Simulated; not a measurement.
**Geometry relaxation of H$_{13}$O$_{6}$F (part 3 of 3)**

H$_{13}$O$_{6}$F (disordered cell, 20 atoms in the cell); DFT r2SCAN, scalar-relativistic, plane waves, PAW, no spin polarisation; cutoff 500 eV, 1×1×1 k-mesh, Fermi–Dirac smearing of 0.02 eV. It belongs to a series of runs on one base structure; here: start relaxed.

Geometry of the input (Å; fractional positions):
```
6.5281  0.0000  0.0000
0.0000  6.5281  0.0000
0.0000  0.0000  6.5281
O  0.2392  -0.0064  0.6541
H  0.2868  0.1261  0.7008
H  0.1275  -0.0389  0.7462
O  0.0637  0.4240  0.8739
H  -0.0053  0.3259  0.9612
H  0.1348  0.5129  0.9691
O  0.8066  0.6162  0.7050
H  0.8104  0.7121  0.5919
H  0.8049  0.4832  0.6393
O  0.0534  0.2638  0.2533
H  -0.0306  0.1648  0.3251
H  0.1898  0.2407  0.3069
O  0.4252  0.2487  1.0416
H  0.4110  0.3682  0.9548
H  0.3732  0.1375  0.9583
O  0.3242  0.8868  0.2491
H  0.2709  0.8382  0.1194
H  0.4308  0.7893  0.2829
F  0.9834  0.8379  0.1380
H  0.9574  0.7925  0.0048
```

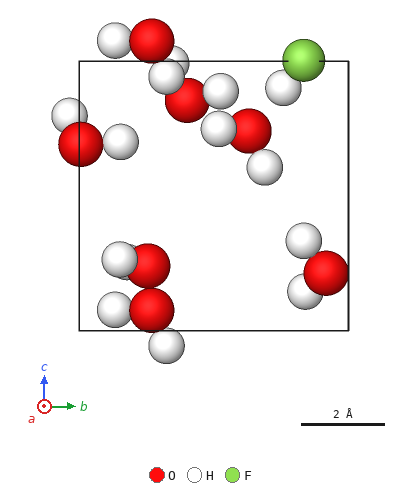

*The geometry at step 9 of the log (spheres-only view of the cell of the calculation, along the a axis).*

### Trajectory as extended XYZ, continued
```
20
Lattice="6.5281 0.0000 0.0000 0.0000 6.5281 0.0000 0.0000 0.0000 6.5281" Properties=species:S:1:pos:R:3:forces:R:3 step=4 energy=-4429.34882
O     1.5436   -0.0148    4.5355   -0.5008   0.9581   0.5010
H     1.6042    0.9663    4.6071   -0.1575  -0.8873  -0.1415
H     0.6566   -0.1740    4.9042    0.5148   0.0223  -0.1720
O     0.4785    2.6280    5.6711    0.0831   0.0409   0.1280
H     0.0958    2.1082    6.4028    0.1853  -0.0001   0.1361
H     0.9028    3.3430    6.1643   -0.1848  -0.1445  -0.2216
O     5.0678    4.2887    4.6197    0.6317  -0.8685  -0.4592
H     5.2241    4.7580    3.7883   -0.1259  -0.0076   0.2530
H     5.4831    3.3996    4.4428   -0.3212   1.2283   0.6071
O     0.3354    1.6950    1.7837    0.5509  -0.5707   0.2232
H    -0.1530    0.9164    2.0870    0.1158   0.2645  -0.1738
H     1.2668    1.3853    1.8467   -0.6488   0.2058  -0.1601
O     3.1472    1.7058    6.8227   -0.4309  -0.0711  -0.6335
H     2.8144    2.3591    6.1847    0.2759  -0.3545   0.3083
H     2.7141    0.8792    6.5262    0.4080   0.4534   0.4014
O     2.1851    5.8265    1.5533    0.2104  -0.4316  -0.3259
H     1.7102    5.3931    0.8302   -0.0073   0.1993   0.3298
H     2.7599    5.1376    1.9080   -0.1517   0.2316   0.0420
F     6.2790    5.3963    0.4846   -0.2642  -0.3689  -0.6407
H     5.8717    4.9514   -0.2492   -0.1825   0.1009  -0.0016
20
Lattice="6.5281 0.0000 0.0000 0.0000 6.5281 0.0000 0.0000 0.0000 6.5281" Properties=species:S:1:pos:R:3:forces:R:3 step=5 energy=-4429.73754
O     1.5171    0.0293    4.6141   -0.3836   0.4131   0.1991
H     1.4942    1.0045    4.6204   -0.0847  -0.4547  -0.0018
H     0.6488   -0.1895    4.9868    0.3836   0.0512  -0.0492
O     0.4653    2.5816    5.6528    0.1677   0.3986   0.6222
H     0.1681    2.0963    6.4619    0.2713   0.2552  -0.2318
H     0.8759    3.3772    6.0477   -0.4127  -0.6284  -0.3637
O     5.1002    4.3444    4.6994    0.1340  -0.0826  -0.1584
H     5.2125    4.7815    3.8471   -0.0684   0.0569   0.1927
H     5.5625    3.4933    4.5923    0.0710   0.1038   0.3255
O     0.3788    1.6518    1.7789   -0.0721  -0.0765  -0.0354
H    -0.1426    0.8856    2.0416    0.0502   0.0933  -0.0920
H     1.2852    1.3160    1.8116    0.0186  -0.0719  -0.0255
O     3.2384    1.7309    6.8212   -0.2371  -0.1220  -0.2104
H     2.8914    2.3351    6.1541    0.1254  -0.1736   0.0959
H     2.7880    0.8889    6.6268    0.3001   0.2825   0.1784
O     2.1678    5.8455    1.4901    0.2619  -0.7081  -0.1657
H     1.6356    5.3648    0.8381    0.0067   0.2770   0.2824
H     2.6882    5.1513    1.9262   -0.2900   0.4690  -0.1219
F     6.2451    5.3239    0.3144    0.0860  -0.0191   0.0301
H     5.7670    4.9364   -0.4117   -0.3262  -0.0641  -0.4710
20
Lattice="6.5281 0.0000 0.0000 0.0000 6.5281 0.0000 0.0000 0.0000 6.5281" Properties=species:S:1:pos:R:3:forces:R:3 step=7 energy=-4430.07256
O     1.4553    0.0504    4.6428   -0.5386   0.0597   0.3710
H     1.3803    1.0181    4.6613   -0.0188  -0.1979  -0.0482
H     0.7372   -0.2100    5.2515    0.4926   0.1019  -0.3108
O     0.5166    2.6067    5.6064    0.0353   0.3202   0.3695
H     0.3074    2.1746    6.4757    0.1284   0.1216  -0.1484
H     0.9083    3.4476    5.8909   -0.1100  -0.3631  -0.1552
O     5.0560    4.2607    4.7612   -0.0282  -0.2256  -0.0652
H     5.1803    4.6660    3.8971    0.0124   0.0381   0.0932
H     5.6333    3.4664    4.7735   -0.0065  -0.0065   0.1095
O     0.3896    1.6314    1.6574   -0.0429  -0.3463  -0.0417
H    -0.3006    0.9822    1.8541    0.1784   0.2794  -0.1135
H     1.2116    1.1095    1.7178   -0.2303   0.0820   0.0264
O     3.3935    1.7873    6.9685   -0.3534  -0.4100  -0.5815
H     3.0805    2.2322    6.1645    0.2130  -0.2149   0.3879
H     3.0672    0.8676    6.8568    0.2527   0.6217   0.1986
O     2.1577    5.9184    1.3615   -0.1578  -1.1009  -0.0112
H     1.4778    5.4182    0.8685    0.2781   0.5024   0.2435
H     2.5105    5.2488    1.9742   -0.1562   0.5939  -0.2158
F     6.1822    5.3369    0.1186    0.2808   0.2152   0.3524
H     5.6428    4.9357   -0.5885   -0.2290  -0.0700  -0.4606
20
Lattice="6.5281 0.0000 0.0000 0.0000 6.5281 0.0000 0.0000 0.0000 6.5281" Properties=species:S:1:pos:R:3:forces:R:3 step=8 energy=-4430.20021
O     1.4094    0.0486    4.6242   -0.1266   0.0359  -0.0057
H     1.3301    1.0127    4.6411   -0.0239  -0.0545  -0.0221
H     0.7543   -0.2188    5.2833    0.1179   0.0039  -0.0427
O     0.5612    2.6372    5.6111    0.0187   0.2255   0.1557
H     0.3903    2.2246    6.4958    0.0617  -0.0393  -0.0058
H     1.0017    3.4613    5.8536   -0.0063  -0.1570  -0.1204
O     5.0297    4.1835    4.7980    0.0045  -0.0202   0.0895
H     5.1535    4.5707    3.9261    0.0173  -0.0079   0.0302
H     5.6509    3.4222    4.8547    0.0469  -0.0141   0.0879
O     0.3822    1.6277    1.6112   -0.2418  -1.0775   0.2140
H    -0.4282    1.0902    1.7493    0.7529   0.5934  -0.2002
H     1.1193    0.9760    1.7364   -0.6222   0.5192  -0.1451
O     3.4822    1.7880    6.9609   -0.0589  -0.2674  -0.1783
H     3.1943    2.1675    6.1236    0.0908  -0.0651   0.1118
H     3.1421    0.8761    6.9334    0.0838   0.3188   0.0712
O     2.1605    5.9230    1.3222    0.0357  -0.7874   0.5581
H     1.4250    5.4526    0.9032    0.0269   0.1948  -0.0502
H     2.4169    5.3281    2.0536   -0.1414   0.6128  -0.4337
F     6.1798    5.4095    0.0653    0.0265   0.0532   0.0243
H     5.6325    4.9681   -0.6331   -0.0622  -0.0657  -0.1387
20
Lattice="6.5281 0.0000 0.0000 0.0000 6.5281 0.0000 0.0000 0.0000 6.5281" Properties=species:S:1:pos:R:3:forces:R:3 step=9 energy=-4430.29136
O     1.3798    0.0392    4.5168   -0.0884   0.0588   0.0111
H     1.3280    1.0045    4.5747   -0.0248  -0.0879  -0.0270
H     0.7601   -0.2350    5.2061    0.0736  -0.0167  -0.0302
O     0.6069    2.6215    5.5830    0.0532   0.2604   0.0999
H     0.4246    2.2301    6.4763    0.0277  -0.0654   0.0570
H     1.0881    3.4290    5.8036   -0.0222  -0.1703  -0.1170
O     5.0264    4.1183    4.8378    0.0127  -0.0183   0.0585
H     5.1105    4.4987    3.9573    0.0117  -0.0362   0.0510
H     5.6860    3.3862    4.8911    0.0499   0.0016   0.0674
O     0.3193    1.6616    1.5677   -0.2401  -1.0328   0.2134
H    -0.5173    1.1571    1.6640    0.7242   0.5617  -0.1863
H     1.0268    0.9831    1.7245   -0.5977   0.5223  -0.1607
O     3.5909    1.7594    7.0201   -0.0817  -0.2591  -0.1816
H     3.3455    2.1169    6.1592    0.1005  -0.0773   0.1398
H     3.1925    0.8709    7.0326    0.0814   0.3155   0.0575
O     2.1017    5.9857    1.3915    0.0506  -0.7180   0.5341
H     1.4026    5.4835    0.9477    0.0156   0.1680  -0.0341
H     2.3117    5.4445    2.1776   -0.1579   0.5940  -0.4558
F     6.1759    5.4437    0.0254    0.0089  -0.0087  -0.0407
H     5.6274    4.9500   -0.6431    0.0028   0.0089  -0.0562
20
Lattice="6.5281 0.0000 0.0000 0.0000 6.5281 0.0000 0.0000 0.0000 6.5281" Properties=species:S:1:pos:R:3:forces:R:3 step=11 energy=-4430.51691
O     1.2942   -0.0099    4.3822   -0.1027   0.0605   0.0892
H     1.2518    0.9512    4.5014    0.0142  -0.0701  -0.0738
H     0.7654   -0.3208    5.1322    0.0831  -0.0296  -0.1219
O     0.6884    2.5948    5.5593    0.0909   0.1801   0.0175
H     0.4862    2.2508    6.4724   -0.0014  -0.0500   0.0977
H     1.2551    3.3564    5.7298   -0.0251  -0.1324  -0.0850
O     5.0610    4.0282    4.9106    0.0053   0.0324   0.0089
H     5.0770    4.3847    4.0156   -0.0094  -0.0492   0.0553
H     5.7780    3.3471    4.9548    0.0649  -0.0236   0.0441
O     0.2186    1.7187    1.5078   -0.0772  -0.2933  -0.0187
H    -0.6558    1.3051    1.4681    0.0374   0.2104  -0.0943
H     0.8451    0.9791    1.6460   -0.1156   0.1696  -0.0247
O     3.7747    1.6989    7.1026   -0.1905  -0.4114  -0.0087
H     3.5874    2.0460    6.2255    0.0784  -0.0366   0.0464
H     3.2186    0.8986    7.1794    0.2292   0.3712   0.0096
O     2.0270    6.0715    1.4367   -0.0002  -0.4379   0.6947
H     1.3465    5.5315    1.0103    0.0310   0.0727  -0.0123
H     2.0911    5.7209    2.3495   -0.1189   0.4504  -0.5721
F     6.2172    5.4664   -0.0190    0.0062   0.0059  -0.0407
H     5.6597    4.9297   -0.6514    0.0003  -0.0191  -0.0113
20
Lattice="6.5281 0.0000 0.0000 0.0000 6.5281 0.0000 0.0000 0.0000 6.5281" Properties=species:S:1:pos:R:3:forces:R:3 step=12 energy=-4430.62302
O     1.2823   -0.0187    4.3324   -0.0433   0.0711   0.0075
H     1.2363    0.9398    4.4663    0.0133  -0.0356  -0.0588
H     0.7772   -0.3468    5.0897    0.0262  -0.0591  -0.0631
O     0.7197    2.5875    5.5547    0.0655   0.0753   0.0065
H     0.5143    2.2616    6.4776   -0.0008  -0.0400   0.0690
H     1.3156    3.3291    5.7019    0.0123  -0.0567  -0.0614
O     5.0779    3.9976    4.9400    0.0150  -0.0078  -0.0101
H     5.0631    4.3408    4.0397   -0.0181  -0.0444   0.0541
H     5.8156    3.3354    4.9779    0.0414  -0.0099   0.0327
O     0.1770    1.7426    1.4805   -0.1153  -0.2267  -0.0407
H    -0.7219    1.3893    1.3816    0.0564   0.1474  -0.0601
H     0.7603    0.9702    1.6213   -0.1187   0.1693  -0.0504
O     3.8475    1.6379    7.1255   -0.1349  -0.2310  -0.0192
H     3.6726    1.9969    6.2506    0.0783  -0.0279   0.0493
H     3.2189    0.9007    7.2280    0.1833   0.1664   0.0377
O     2.0045    6.0927    1.4777   -0.0745  -0.2060   0.4583
H     1.3381    5.5402    1.0455    0.0421   0.0579   0.0313
H     1.9717    5.8528    2.4236   -0.0591   0.2487  -0.3389
F     6.2418    5.4785   -0.0461    0.0098  -0.0049  -0.0469
H     5.6751    4.9208   -0.6545    0.0215   0.0138   0.0032
20
Lattice="6.5281 0.0000 0.0000 0.0000 6.5281 0.0000 0.0000 0.0000 6.5281" Properties=species:S:1:pos:R:3:forces:R:3 step=14 energy=-4430.78063
O     1.3285    0.0364    4.2405   -0.0509   0.0551   0.0871
H     1.2426    0.9763    4.4681    0.0143  -0.0108  -0.0224
H     0.8522   -0.3980    4.9632    0.0205  -0.0195  -0.0731
O     0.7997    2.5456    5.5023    0.0538   0.0264  -0.0256
H     0.5556    2.2747    6.4417   -0.0352  -0.0262   0.0751
H     1.4003    3.2882    5.6141    0.0171  -0.0107  -0.0365
O     5.0763    3.8792    5.0558    0.0307  -0.0624   0.0462
H     4.9326    4.1874    4.1555    0.0007  -0.0170  -0.0043
H     5.8458    3.2508    5.0257   -0.0021   0.0195  -0.0171
O     0.0532    1.8441    1.3724    0.1332   0.0339  -0.0402
H    -0.8525    1.5290    1.2082   -0.1394  -0.0087  -0.0097
H     0.6080    1.0639    1.5484   -0.0302   0.0002  -0.0211
O     3.9427    1.4970    7.1654   -0.1681  -0.1233  -0.0272
H     3.7383    1.8492    6.2953    0.0354  -0.0169   0.0229
H     3.2462    0.8439    7.3618    0.1186   0.0483   0.0424
O     1.9366    6.2306    1.5964   -0.0790  -0.0524   0.0216
H     1.3438    5.6075    1.1540    0.0820   0.1131   0.1080
H     1.7717    6.1552    2.5584   -0.0124   0.0245  -0.0686
F     6.4052    5.4395   -0.1612   -0.0804  -0.0772  -0.0513
H     5.7606    4.8484   -0.6523    0.0924   0.1039  -0.0068
20
Lattice="6.5281 0.0000 0.0000 0.0000 6.5281 0.0000 0.0000 0.0000 6.5281" Properties=species:S:1:pos:R:3:forces:R:3 step=15 energy=-4430.78063
O     1.3285    0.0364    4.2405   -0.0502   0.0543   0.0857
H     1.2426    0.9763    4.4681    0.0142  -0.0098  -0.0221
H     0.8522   -0.3980    4.9632    0.0202  -0.0198  -0.0725
O     0.7997    2.5456    5.5023    0.0534   0.0261  -0.0261
H     0.5556    2.2747    6.4417   -0.0352  -0.0261   0.0752
H     1.4003    3.2882    5.6141    0.0175  -0.0103  -0.0364
O     5.0763    3.8792    5.0558    0.0298  -0.0624   0.0480
H     4.9326    4.1874    4.1555    0.0004  -0.0165  -0.0056
H     5.8458    3.2508    5.0257   -0.0014   0.0190  -0.0172
O     0.0532    1.8441    1.3724    0.1329   0.0337  -0.0400
H    -0.8525    1.5290    1.2082   -0.1392  -0.0087  -0.0096
H     0.6080    1.0639    1.5484   -0.0304   0.0005  -0.0210
O     3.9427    1.4970    7.1654   -0.1693  -0.1237  -0.0278
H     3.7383    1.8492    6.2953    0.0356  -0.0171   0.0236
H     3.2462    0.8439    7.3618    0.1193   0.0491   0.0422
O     1.9366    6.2306    1.5964   -0.0797  -0.0533   0.0221
H     1.3438    5.6075    1.1540    0.0827   0.1137   0.1083
H     1.7717    6.1552    2.5584   -0.0124   0.0247  -0.0689
F     6.4052    5.4395   -0.1612   -0.0802  -0.0769  -0.0508
H     5.7606    4.8484   -0.6523    0.0920   0.1036  -0.0071
```

### Summary

- outcome: converged
- electrons treated: 56
- free energy: −4430.7806 eV
- Fermi energy: −1.618 eV
- final volume: 278.20 Å³
- largest force (length of the vector) at the end: 0.211 eV/Å
- hardware: 1 thread of Intel Xeon @ 2.50GHz (Skylake/Cascade Lake), 16 GiB of memory available, shared host
- wall time: 4.2 min
- peak memory: 0.86 GiB

### Notes

The k-point mesh may be coarse for a cell of this size, so the results may not be converged.
